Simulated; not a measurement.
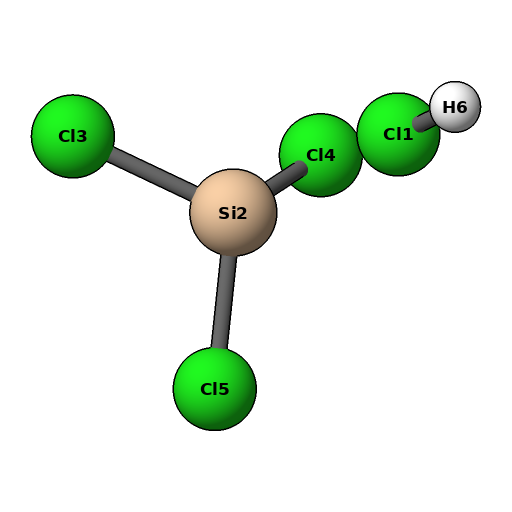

The questions are on Mulliken charges. The species is neutral and a spin doublet. The geometry was computed by an optimisation with PBE0-D4/def2-TZVP. Method: UKS PBE0-D4/def2-TZVP.

**Which atom carries the highest charge (most positive or least negative)?**

Si2 (0.53 e).

**And the lowest?**

Cl1 (−0.25 e).

List the Mulliken charges.

| atom | value (e) |
| --- | --- |
| Cl1 | −0.25 |
| Si2 | 0.53 |
| Cl3 | −0.18 |
| Cl4 | −0.18 |
| Cl5 | −0.18 |
| H6 | 0.25 |

Mulliken values depend strongly on the basis set and can even reverse the polarity of a bond.

Run time: the PBE0-D4/def2-TZVP run behind this (6 atoms in its input) took 38 s of wall time on 8 threads of Arm Neoverse V2. The host was shared, and the program was a development build.
